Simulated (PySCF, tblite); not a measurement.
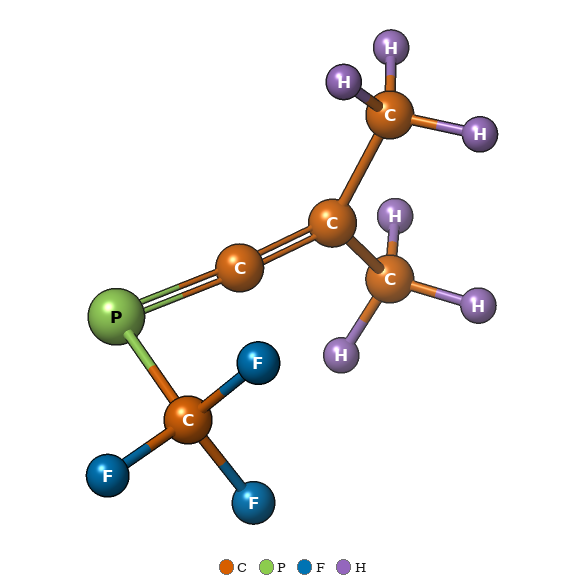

Ball-and-stick drawing of a structure. Multiple sticks mark multiple bonds (one Kekulé form).

The computed structure is the end point of a GFN2-xTB optimisation. A GFN2-xTB frequency run at this geometry shows a minimum.

Question: Give the formula.

Answer: C₅H₆F₃P, 15 atoms: 5 carbon, 6 hydrogen, 3 fluorine and 1 phosphorus.

Question: How many bonds of each kind are drawn?

Answer: 6 C–H, 3 C–C, 3 C–F, 2 C–P.

Question: Name functional groups in it.

Answer: Among them: C–F bond.

More results for the same structure follow; atom numbers are the same in all pictures, views and colours differ.

## Shape

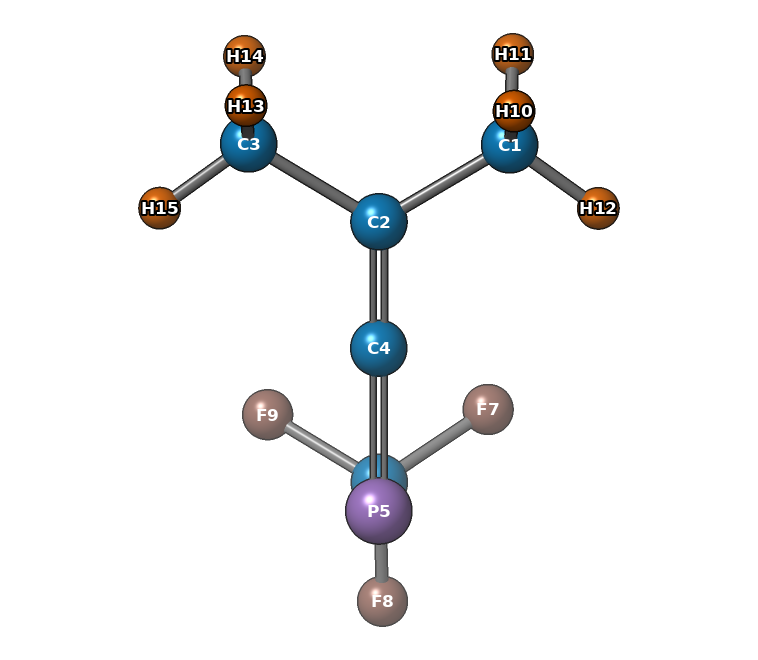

C6 lies behind P5. The molecule seen nearly along the P5–C6 bond, P5 in front. Distant atoms are faded towards the background colour. A GFN2-xTB frequency run at this geometry shows a minimum.

Question: What is the torsion angle C4–P5–C6–F7? The sign is positive where the front bond must turn clockwise to cover the back bond.

Answer: 59°, synclinal (gauche).

## Electronic properties

A GFN2-xTB frequency run at this geometry shows a minimum. Method: PBE0/pcSseg-1, gas phase (PySCF 2.14.0).

What does the calculation give?

- dipole moment: 3.72 D
- HOMO energy (Kohn–Sham orbital): −7.49 eV
- LUMO energy (Kohn–Sham orbital): −1.77 eV
- HOMO–LUMO gap: 5.72 eV

## NMR shielding

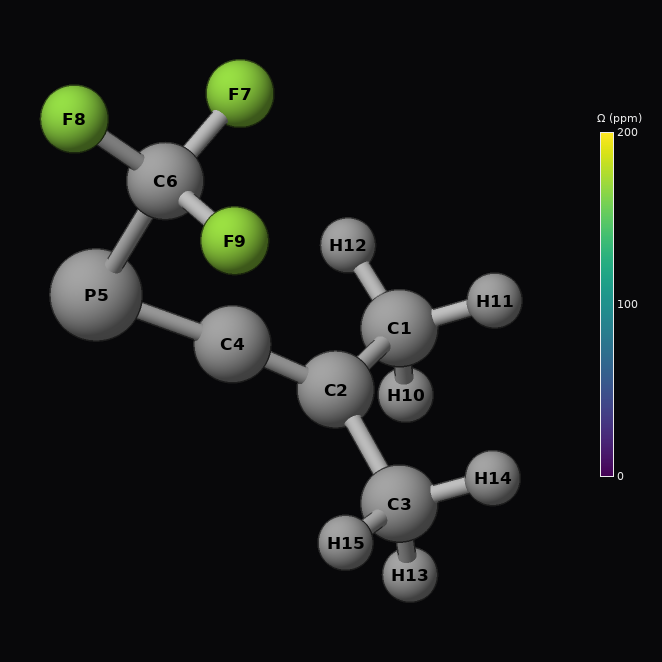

The F atoms are coloured by the span of their shielding tensor. A GFN2-xTB frequency run at this geometry shows a minimum. Method: GIAO PBE0/pcSseg-1 NMR shielding, non-relativistic, gas phase (PySCF 2.14.0). Principal shieldings σ11 ≤ σ22 ≤ σ33, span Ω = σ33 − σ11, skew κ = 3(σiso − σ22)/Ω.

Give the shielding tensors of the F atoms.

| atom | σ11 | σ22 | σ33 | σiso | Ω | κ |
| --- | --- | --- | --- | --- | --- | --- |
| F7 | 154.8 | 192.6 | 322.2 | 223.2 | 167.4 | 0.55 |
| F8 | 161.0 | 233.8 | 327.8 | 240.9 | 166.8 | 0.13 |
| F9 | 153.2 | 193.4 | 321.7 | 222.7 | 168.5 | 0.52 |

Shieldings and span in ppm.

## Charges

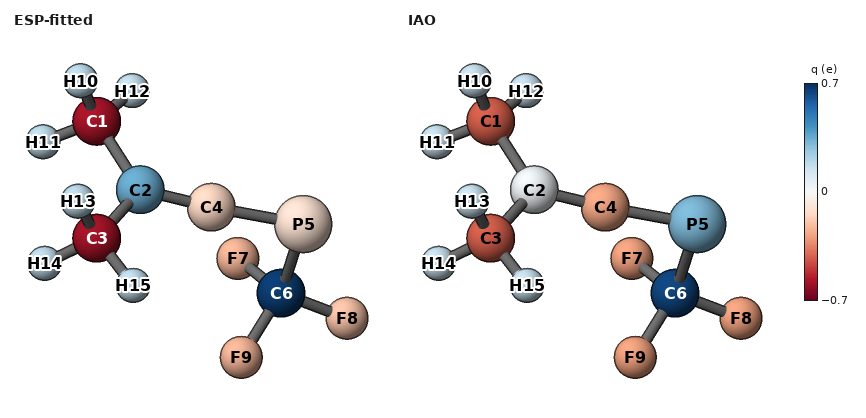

Atomic charges of one calculation by 2 schemes, on one colour scale. A GFN2-xTB frequency run at this geometry shows a minimum. Computed with PBE0/pcSseg-1 (PySCF 2.14.0).

Question: On which atom do the schemes disagree most?

Answer: On P5 (from −0.11 to 0.32 e).

List the charges (e), one line for each set of equivalent atoms. Atoms whose distances differ by more than 0.02 Å in this geometry are listed apart.

| atom | ESP-fitted | IAO |
| --- | --- | --- |
| C1 | −0.57 | −0.42 |
| C2 | 0.35 | 0.04 |
| C3 | −0.58 | −0.42 |
| C4 | −0.14 | −0.27 |
| P5 | −0.11 | 0.32 |
| C6 | 0.66 | 0.64 |
| F7 | −0.23 | −0.28 |
| F8 | −0.20 | −0.28 |
| F9 | −0.23 | −0.28 |
| H10 | 0.18 | 0.16 |
| H11 | 0.18 | 0.16 |
| H12 | 0.17 | 0.16 |
| H13 | 0.18 | 0.16 |
| H14 | 0.18 | 0.16 |
| H15 | 0.17 | 0.16 |

The geometry is semi-empirical. Around P such bond lengths and angles can be off by a tenth of an ångström or more and by several degrees, and values that hang on the shape move with them.

Wall times with 15 atoms in the input: PBE0/pcSseg-1 NMR shielding in PySCF, 28 s, on one thread of Arm Neoverse V2. The hosts were shared with other jobs, which can slow a run.
